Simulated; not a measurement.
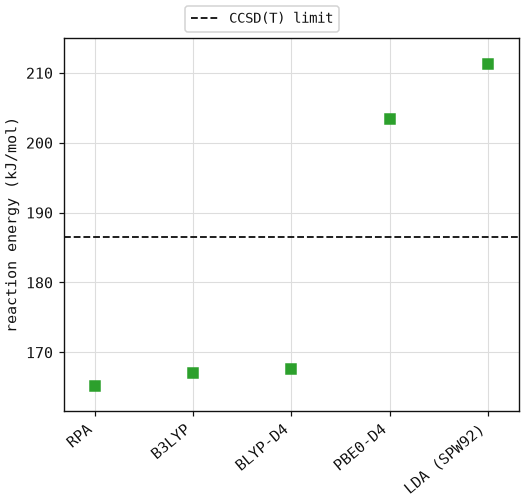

Electronic reaction energy of CH₇FSi₂ (C[SiH](F)[SiH3]) → CH₃FSi (C[Si]F) [singlet] + SiH₄ ([SiH4]) (SMILES in brackets) at several levels (functionals in def2-TZVPP unless a basis is named), isolated molecules at PBE0-D4 triple-zeta geometries, minima by their frequencies, no zero-point or thermal terms. The line is frozen-core CCSD(T) at the basis limit (MP2 extrapolated from triple and quadruple zeta, plus CCSD(T) less MP2 in a smaller set). RPA holds a correlation term that converges slowly with the basis, so part of the distance to the limit is basis error. No dispersion term is added to B3LYP. The limit lies 5.2 kJ/mol from CCSD(T)/def2-TZVPP, so the line itself is uncertain by a part of that.

Question: What range do the values span, the line included?

Answer: From 165.2 kJ/mol (RPA) to 211.2 kJ/mol (LDA (SPW92)).

Question: Give the values.

Answer:
```csv
level,kJ/mol,less CCSD(T) limit
RPA,165.2,−21.2
B3LYP,167.1,−19.4
BLYP-D4,167.6,−18.8
PBE0-D4,203.4,17.0
LDA (SPW92),211.2,24.8
CCSD(T) limit,186.4,0.0
```
